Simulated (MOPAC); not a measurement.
# A MOPAC job on C2H7BN2 (SMILES [H]/N=C(\N)CB)

Wanted: energy and one-electron properties of C2H7BN2.

The results are computed with MOPAC 23.2.5.

6 further runs of the same task are left out: 6 set aside as unsound or not needed.

### Step 1. The system as given

The species is C2H7BN2 (12 atoms), meant as a singlet with charge 0. SMILES: `[H]/N=C(\N)CB`. The shape is that of a GFN2-xTB optimisation. This is one conformer, not always the lowest.

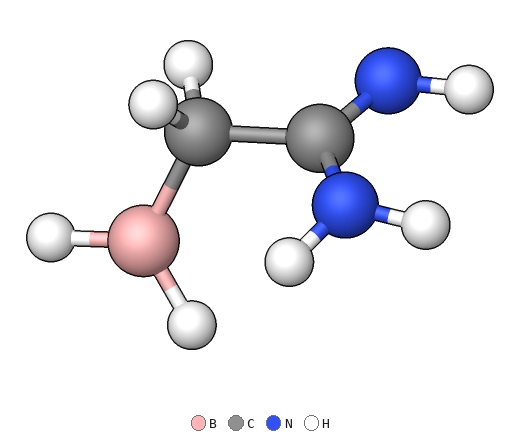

The structure, seen from a chosen angle (boron pink, carbon grey, nitrogen blue, hydrogen white).

### Step 2. The run

Contents of calc.mop:

```
PM6-D3H4 1SCF RSOLV=3.0 ITRY=4 EPS=5 PL CHARGE=0 DAMP=0.5 AUX(PRECISION=6) THREADS=1
C2H7BN2, PM6-D3H4

B     0.000000  0    0.000000  0    0.000000  0   0   0   0
C     1.567800  1    0.000000  0    0.000000  0   1   0   0
C     1.501077  1  116.481420  1    0.000000  0   2   1   0
N     1.263373  1  119.084940  1  115.306160  1   3   2   1
N     1.374180  1  125.823940  1 -177.137050  1   3   4   2
H     1.169274  1  118.613730  1 -175.134610  1   1   2   3
H     1.170406  1  119.576130  1  179.014860  1   1   6   2
H     1.095352  1  108.457930  1 -121.603280  1   2   3   4
H     1.092471  1  105.340740  1 -114.711160  1   2   8   3
H     1.017990  1  114.775980  1    3.076400  1   4   3   5
H     1.008000  1  118.036690  1  -15.183860  1   5   3   4
H     1.005793  1  115.932220  1  149.456010  1   5  11   3
```

Started as:

```
$ mopac calc.mop
```

calc.out:

```text
MOPAC v23.2.5
PM6-D3H4 CALCULATION RESULTS

 *  PM6-D3H4   - CORRECT DISPERSION AND HYDROGEN BOND TERMS USING THE D3H4 METHOD
 *
 *
 *
 *                 CHARGE ON SYSTEM = 0
 *
 *
 *
 *  EPS=5      - USE COSMO IMPLICIT SOLVATION MODEL
 *  RSOLV=  3.000
 *  1SCF       - DO 1 SCF AND THEN STOP
 *  THREADS=1  - MULTI-THREADING NOT USED
 *  ITRY=      - DO A MAXIMUM OF     4 ITERATIONS FOR SCF
 *  DAMP=      - DAMP SCF OSCILLATIONS USING DAMP=  0.50
 *  AUX        - OUTPUT AUXILIARY INFORMATION
 *  PL         - MONITOR CONVERGENCE IN DENSITY MATRIX
PM6-D3H4 1SCF RSOLV=3.0 ITRY=4 EPS=5 PL CHARGE=0 DAMP=0.5 AUX(PRECISION=6) THREADS=1
 C2H7BN2, PM6-D3H4

  ATOM    CHEMICAL      BOND LENGTH      BOND ANGLE     TWIST ANGLE
 NUMBER    SYMBOL       (ANGSTROMS)      (DEGREES)       (DEGREES)
   (I)                     NA:I           NB:NA:I       NC:NB:NA:I       NA    NB    NC
     1       B          0.00000000       0.0000000       0.0000000        0     0     0
     2       C          1.56780000  *    0.0000000       0.0000000        1     0     0
     3       C          1.50107700  *  116.4814200  *    0.0000000        2     1     0
[... 8 lines of this table left out ...]
    12       H          1.00579300  *  115.9322200  *  149.4560100  *     5    11     3

          CARTESIAN COORDINATES

    NO.       ATOM           X           Y           Z

     1         B          0.0000      0.0000      0.0000
     2         C          1.5678      0.0000      0.0000
     3         C          2.2371      1.3436      0.0000
[... 8 lines of this table left out ...]
    12         H          1.3090      1.8371     -1.7653

           Empirical Formula: C2 H7 N2 B  =    12 atoms

      MOLECULAR POINT GROUP   :   C1

      RHF CALCULATION, NO. OF DOUBLY OCCUPIED LEVELS = 14

 ALL CONVERGERS ARE NOW FORCED ON
 SHIFT=10, PULAY ON, CAMP-KING ON
 AND ITERATION COUNTER RESET

 ITERATION   1 PLS= 0.100E+01 0.000E+00 ENERGY     4958.696353 DELTAE 4858.6963527
 ITERATION   2 PLS= 0.114E+01 0.000E+00 ENERGY       57.640727 DELTAE-4901.0556258
 ITERATION   3 PLS= 0.460E-01 0.000E+00 ENERGY       43.471536 DELTAE  -14.1691911

          """""""""""""UNABLE TO ACHIEVE SELF-CONSISTENCE

          DELTAE=  -0.1417E+02     DELTAP=   0.2770E-01

 -------------------------------------------------------------------------------
 PM6-D3H4 1SCF RSOLV=3.0 ITRY=4 EPS=5 PL CHARGE=0 DAMP=0.5 AUX(PRECISION=6) THREADS=1
 C2H7BN2, PM6-D3H4

     A FAILURE HAS OCCURRED, TREAT RESULTS WITH CAUTION!!
      ++++----**** FAILED TO ACHIEVE SCF. ****----++++

                              PM6-D3H4 CALCULATION

 FOR SOME REASON THE SCF CALCULATION FAILED.

 THE RESULTS WOULD BE MEANINGLESS, SO WILL NOT BE PRINTED.
 TRY TO FIND THE REASON FOR THE FAILURE BY USING 'PL'.

 CHECK YOUR GEOMETRY AND ALSO TRY USING SHIFT OR PULAY.

 CLOSED-SHELL ORGANIC MOLECULES SHOULD HAVE GOOD SCF CONVERGENCE,
 CHECK THEIR TOTAL CHARGE WITH THE 'LEWIS' KEYWORD,
 AND CHECK THEIR PROTONATION WITH THE 'ADD-H' KEYWORD.

  ATOM    CHEMICAL      BOND LENGTH      BOND ANGLE     TWIST ANGLE
 NUMBER    SYMBOL       (ANGSTROMS)      (DEGREES)       (DEGREES)
   (I)                     NA:I           NB:NA:I       NC:NB:NA:I       NA    NB    NC
     1       B          0.00000000       0.0000000       0.0000000        0     0     0
     2       C          1.56780000  *    0.0000000       0.0000000        1     0     0
     3       C          1.50107700  *  116.4814200  *    0.0000000        2     1     0
[... 8 lines of this table left out ...]
    12       H          1.00579300  *  115.9322200  *  149.4560100  *     5    11     3

          THE SCF CALCULATION FAILED.

          UNABLE TO ACHIEVE SELF-CONSISTENCE

 *                                                                            *
 *     Error and normal termination messages reported in this calculation     *
 *                                                                            *
 * THE SCF CALCULATION FAILED.                                                *
 * UNABLE TO ACHIEVE SELF-CONSISTENCE                                         *
 * JOB ENDED NORMALLY                                                         *
 *                                                                            *

 TOTAL JOB TIME:             0.02 SECONDS

 == MOPAC DONE ==
```

Wall time 0.04 s (1 thread of Arm Neoverse N1, shared host).

### Step 3. What went wrong

The iterations ended before the threshold was met.

The log says `THE SCF CALCULATION FAILED.`. The fault: the iteration cap is too low for convergence.
